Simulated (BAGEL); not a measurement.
**HF/6-31G(d) (density fitting with qzvpp-jkfit, spherical functions) run of CH4BFN2 (SMILES FB1NCN1)**

What is the vertical ionisation energy of CH4BFN2 at HF/6-31G* (density fitting with qzvpp-jkfit, spherical functions)? 

Program for the calculation: BAGEL 1.2.2.

31 further runs of the same task are left out: 31 set aside as unsound or not needed.

## 1. The system as given

CH4BFN2: 9 atoms, total charge 0, spin state singlet. As SMILES, `FB1NCN1`. Geometry: relaxed at PBE0-D4/def2-TZVP.

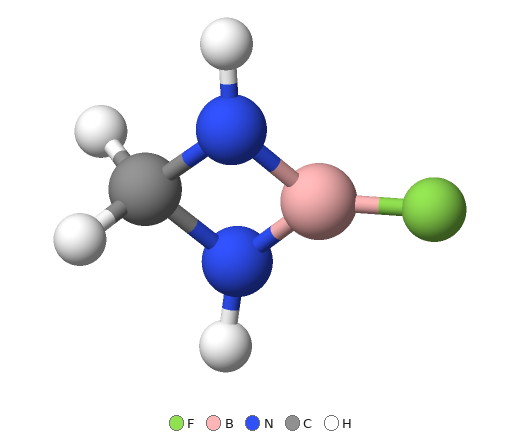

The structure, seen from a chosen angle (fluorine green, boron pink, nitrogen blue, carbon grey, hydrogen white).

## 2. A single-point energy at HF/6-31G(d) (density fitting with qzvpp-jkfit, spherical functions)

Contents of input.json:

```json
{ "bagel" : [

{
  "title" : "molecule",
  "basis" : "6-31gs.json",
  "df_basis" : "qzvpp-jkfit",
  "angstrom" : true,
  "geometry" : [
    { "atom" : "F", "xyz" : [    1.881300,   -0.113600,    1.551000 ] },
    { "atom" : "B", "xyz" : [    0.864300,   -0.054700,    0.707100 ] },
    { "atom" : "N", "xyz" : [    0.760400,    0.328200,   -0.664900 ] },
    { "atom" : "C", "xyz" : [   -0.670600,    0.034300,   -0.566500 ] },
    { "atom" : "N", "xyz" : [   -0.526700,   -0.350900,    0.838800 ] },
    { "atom" : "H", "xyz" : [    1.306500,    0.137700,   -1.485600 ] },
    { "atom" : "H", "xyz" : [   -1.002900,   -0.788500,   -1.208900 ] },
    { "atom" : "H", "xyz" : [   -1.304900,    0.913000,   -0.726200 ] },
    { "atom" : "H", "xyz" : [   -1.219100,   -0.152000,    1.538000 ] }
  ]
},
{ "title" : "hf" },
{ "title" : "print", "file" : "orbitals.molden", "orbitals" : true }

]}
```

The basis set 6-31G* is read from a file made from the Basis Set Exchange's data (not shown).

The run is started by

```
$ BAGEL_NUM_THREADS=1 BAGEL input.json > input.out
```

The log of the run:

```text
* using 1 threads per process

  ===============================================================
  ===============================================================

  *** Geometry ***

  { "atom" : "F", "xyz" : [      3.555142,     -0.214673,      2.930965 ] },
  { "atom" : "B", "xyz" : [      1.633290,     -0.103368,      1.336225 ] },
  { "atom" : "N", "xyz" : [      1.436948,      0.620208,     -1.256479 ] },
  { "atom" : "C", "xyz" : [     -1.267250,      0.064818,     -1.070530 ] },
  { "atom" : "N", "xyz" : [     -0.995319,     -0.663105,      1.585102 ] },
  { "atom" : "H", "xyz" : [      2.468927,      0.260215,     -2.807377 ] },
  { "atom" : "H", "xyz" : [     -1.895206,     -1.490049,     -2.284490 ] },
  { "atom" : "H", "xyz" : [     -2.465904,      1.725320,     -1.372319 ] },
  { "atom" : "H", "xyz" : [     -2.303765,     -0.287238,      2.906399 ] },

  Number of auxiliary basis functions:      453

  Since a DF basis is specified, we compute 2- and 3-index integrals:
    o Being stored without compression. Storage requirement is 0.022 GB

  Number of basis functions:       78
  Number of electrons      :       38

    * METHOD: MOLECULE                             0.17

  *** RHF ***

  === Nuclear Repulsion ===
   166.0363217946

      * DIIS with orbital gradients will be used.

  === RHF iteration (6-31gs.json) ===
      0       -273.05629290          0.02319579           0.04
      1       -273.24675158          0.01229558           0.04
      2       -273.30468272          0.00150462           0.04
      3       -273.30598191          0.00023859           0.04
      4       -273.30600681          0.00008327           0.04
      5       -273.30601081          0.00001837           0.04
      6       -273.30601106          0.00000623           0.04
      7       -273.30601109          0.00000134           0.04
      8       -273.30601109          0.00000033           0.04
      9       -273.30601109          0.00000013           0.04
     10       -273.30601109          0.00000005           0.04
     11       -273.30601109          0.00000001           0.04
     12       -273.30601109          0.00000001           0.04
    * SCF iteration converged.

    * Permanent dipole moment:
           (    0.640796,    -0.037093,     0.531869) a.u.

    * METHOD: HF                                   0.64

    * METHOD: PRINT                                0.01

  ===============================================================
```

It took 0.98 s on 1 thread of Arm Neoverse V2, shared host; peak memory 0.1 GiB.

## 3. The doublet cation, same level

Contents of calc.json:

```json
{ "bagel": [

{
  "title": "molecule",
  "basis": "6-31gs.json",
  "df_basis": "qzvpp-jkfit",
  "angstrom": true,
  "geometry": [
    { "atom": "F", "xyz": [    1.881300,   -0.113600,    1.551000 ] },
    { "atom": "B", "xyz": [    0.864300,   -0.054700,    0.707100 ] },
    { "atom": "N", "xyz": [    0.760400,    0.328200,   -0.664900 ] },
    { "atom": "C", "xyz": [   -0.670600,    0.034300,   -0.566500 ] },
    { "atom": "N", "xyz": [   -0.526700,   -0.350900,    0.838800 ] },
    { "atom": "H", "xyz": [    1.306500,    0.137700,   -1.485600 ] },
    { "atom": "H", "xyz": [   -1.002900,   -0.788500,   -1.208900 ] },
    { "atom": "H", "xyz": [   -1.304900,    0.913000,   -0.726200 ] },
    { "atom": "H", "xyz": [   -1.219100,   -0.152000,    1.538000 ] }
  ]
},
{
  "title": "uhf",
  "charge": 1,
  "nopen": 1
},
{
  "title": "print",
  "file": "orbitals.molden",
  "orbitals": true
}

]}
```

The basis set 6-31G* is read from a file made from the Basis Set Exchange's data (not shown).

The run is started by

```
$ BAGEL_NUM_THREADS=1 BAGEL calc.json > calc.out
```

The log of the run:

```text
* using 1 threads per process

  ===============================================================
  ===============================================================

  *** Geometry ***

  { "atom" : "F", "xyz" : [      3.555142,     -0.214673,      2.930965 ] },
  { "atom" : "B", "xyz" : [      1.633290,     -0.103368,      1.336225 ] },
  { "atom" : "N", "xyz" : [      1.436948,      0.620208,     -1.256479 ] },
  { "atom" : "C", "xyz" : [     -1.267250,      0.064818,     -1.070530 ] },
  { "atom" : "N", "xyz" : [     -0.995319,     -0.663105,      1.585102 ] },
  { "atom" : "H", "xyz" : [      2.468927,      0.260215,     -2.807377 ] },
  { "atom" : "H", "xyz" : [     -1.895206,     -1.490049,     -2.284490 ] },
  { "atom" : "H", "xyz" : [     -2.465904,      1.725320,     -1.372319 ] },
  { "atom" : "H", "xyz" : [     -2.303765,     -0.287238,      2.906399 ] },

  Number of auxiliary basis functions:      453

  Since a DF basis is specified, we compute 2- and 3-index integrals:
    o Being stored without compression. Storage requirement is 0.022 GB

  Number of basis functions:       78
  Number of electrons      :       38

    * METHOD: MOLECULE                             0.17

  *** Open-shell HF ***

  === Nuclear Repulsion ===
   166.0363217946

      * DIIS with orbital gradients will be used.

  === UHF iteration (6-31gs.json) ===
      0       -272.69614015          0.04345499           0.08
      1       -272.87101762          0.02554287           0.08
      2       -272.91547489          0.01416843           0.08
      3       -272.93725933          0.00169510           0.08
      4       -272.93896374          0.00092994           0.08
      5       -272.93958411          0.00060599           0.08
      6       -272.94012882          0.00016054           0.08
      7       -272.94015935          0.00007948           0.08
      8       -272.94016602          0.00005033           0.08
      9       -272.94017067          0.00004230           0.08
     10       -272.94017200          0.00004901           0.08
     11       -272.94016988          0.00002345           0.08
     12       -272.94016984          0.00001306           0.08
     13       -272.94016985          0.00000393           0.08
     14       -272.94016987          0.00000272           0.08
     15       -272.94016988          0.00000182           0.08
     16       -272.94016989          0.00000172           0.08
     17       -272.94016989          0.00000115           0.08
     18       -272.94016989          0.00000125           0.08
     19       -272.94016989          0.00000055           0.08
     20       -272.94016989          0.00000030           0.08
     21       -272.94016989          0.00000014           0.08
     22       -272.94016989          0.00000009           0.08
     23       -272.94016989          0.00000004           0.08
     24       -272.94016989          0.00000002           0.08
     25       -272.94016989          0.00000001           0.08
     26       -272.94016989          0.00000001           0.08
    * SCF iteration converged.

    * S^2 (UHF) is 0.7683

    * Permanent dipole moment:
           (    1.474472,    -0.085390,     1.223795) a.u.

    * METHOD: UHF                                  2.24

    * METHOD: PRINT                                0.01

  ===============================================================
```

Wall time 2.6 s (1 thread of Arm Neoverse V2, shared host); peak memory 0.1 GiB.

## 4. Results

Level: HF/6-31G* (density fitting with qzvpp-jkfit, spherical functions).

| quantity | value |
| --- | --- |
| singlet CH4BFN2: total energy | -273.30601 Eh |
| singlet CH4BFN2: dipole moment | 2.12 D |
| singlet CH4BFN2: HOMO energy | -10.75 eV |
| singlet CH4BFN2: LUMO energy | 6.54 eV |
| singlet CH4BFN2: HOMO–LUMO gap | 17.29 eV |
| doublet cation: total energy | -272.94017 Eh |
| doublet cation: ⟨S²⟩ | 0.768 |
| vertical ionisation energy (to the doublet cation) | 9.955 eV |

Removing an electron at fixed nuclei costs 9.96 eV (961 kJ/mol). The negative HOMO energy of the first species, 10.75 eV, lies 0.80 eV above that difference.
